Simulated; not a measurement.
C$_{3}$H$_{9}$La

Input

```
crystal:
  periodic: [false, false, false]
  atoms:
    - {symbol: La, position_ang: [0.009199, 0.004311, 1.028101]}
    - {symbol: C, position_ang: [2.289911, 0.028209, 0.025277]}
    - {symbol: H, position_ang: [2.491704, -0.900755, -0.542978]}
    - {symbol: H, position_ang: [3.102589, 0.128076, 0.772921]}
    - {symbol: H, position_ang: [2.406018, 0.870791, -0.684153]}
    - {symbol: C, position_ang: [-1.168178, 1.967943, 0.046658]}
    - {symbol: H, position_ang: [-1.666530, 2.612034, 0.799286]}
    - {symbol: H, position_ang: [-1.953829, 1.643691, -0.663809]}
    - {symbol: H, position_ang: [-0.471993, 2.617870, -0.519136]}
    - {symbol: C, position_ang: [-1.119615, -1.994987, 0.062154]}
    - {symbol: H, position_ang: [-2.039937, -1.713339, -0.486039]}
    - {symbol: H, position_ang: [-1.417784, -2.746692, 0.821381]}
    - {symbol: H, position_ang: [-0.461566, -2.517162, -0.659664]}
basis:
  gaussian: {orbitals: def2-TZVP, initial_orbitals: start.molden}
hamiltonian: {xc: pbe0, dispersion: d4}
scf: {omitted_lower_state_checks: [starts]}
output: {orbitals: {seedname: orbitals}}
```

Run with:

```sh
dft run in.yaml --threads 4 --pin off --events-out ev --progress --plain --max-ram 3916MiB
```

Geometry: PBE0-D4/def2-SVP; core potentials replace the inner electrons of La.

The calculation used an electronic-structure code, RKS PBE0-D4/def2-TZVP.

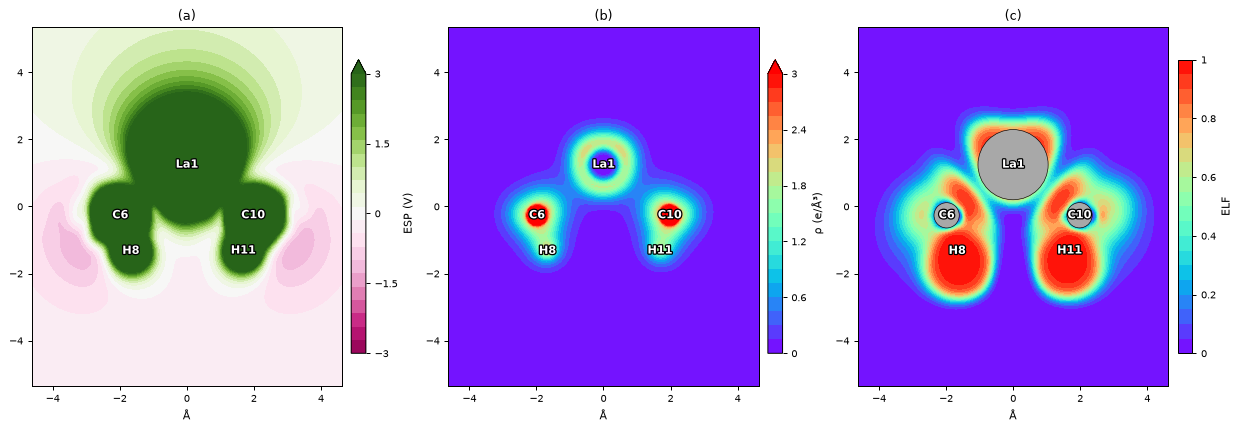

Figure 1. (a) molecular electrostatic potential; (b) electron density; (c) ELF on the plane of atoms C6, La1 and C10. Grey discs cover the atomic cores in the ELF map.

### Interpret the plot.

The plane passes through La, C and H nuclei. C–La (2.49 Å): the density is about 0.51 e/Å³ at the midpoint; the ELF peaks at about 0.95 in the valence shell of C, 0.7 Å from its nucleus, and drops to about 0.40 between the two atoms. C–H (1.11 Å): the density is about 1.8 e/Å³ at the midpoint; the ELF climbs to about 1 towards the hydrogen, as it does in any bond to H: an ordinary covalent bond to hydrogen. In this plane, outside the dense part of the molecule, the potential is most negative (−1.3 V) near C6 and C10.

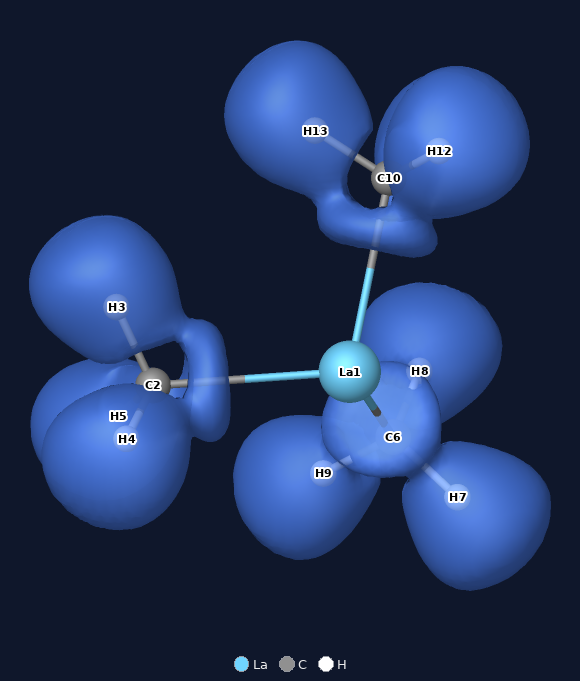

Figure 2. Isosurface of the electron localisation function at 0.75 (blue), seen at a tilt. Core shells and regions of very low density are left out.

### What do the ELF domains correspond to?

At this value the surface marks out three joined regions spread over several atoms (C, H), in which their bonds and any lone pairs are merged.

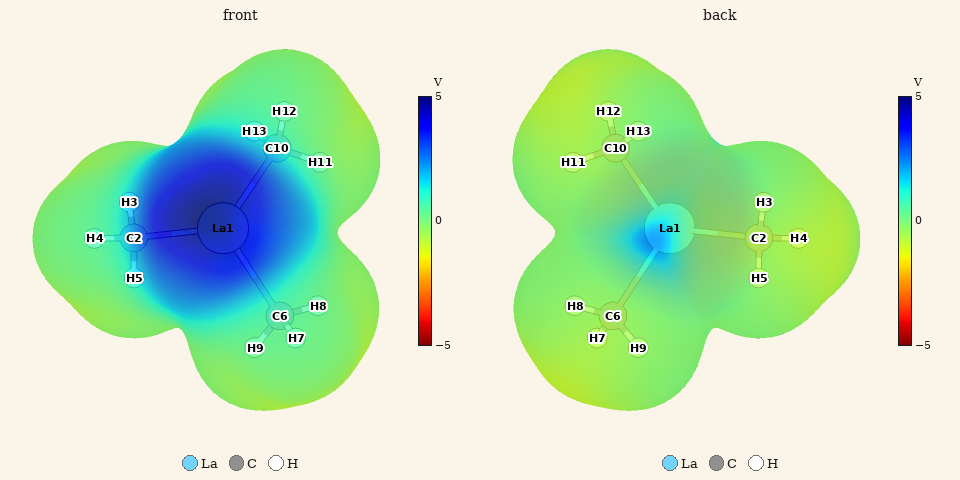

Figure 3. The molecular electrostatic potential painted on the density surface at 0.001 e/bohr³, seen from the front and from behind; red is negative and blue positive.

### Which sites attract a positive test charge, and which a negative one?

A positive charge is drawn to the negative regions and a negative charge to the positive ones. The most negative region (about −1.0 V) lies over C2, C6 and C10, the most positive (about +4.9 V) over La1.

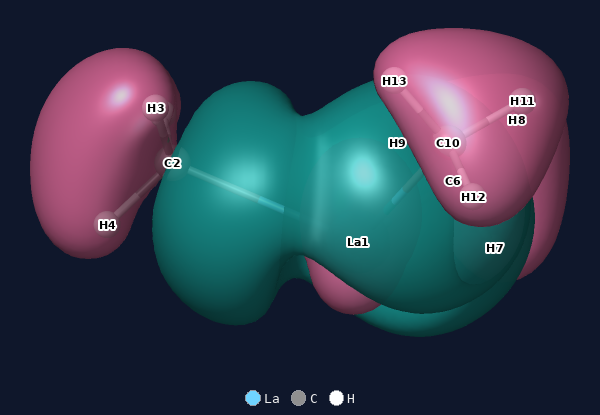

Figure 4. The HOMO at ±0.06 Å⁻³ᐟ² (teal and pink are the two phases), seen from one side.

### Where does this orbital lie, and at what energy?

It lies mainly on La1 (about 25 %), C2 (about 20 %), C6 (about 20 %) and C10 (about 20 %). Its energy is −6.11 eV.

The PBE0-D4/def2-TZVP single point behind this (13 atoms in its input) took 2.2 s of wall time on 4 threads of Arm Neoverse V2. The host was shared, and the program was a development build.
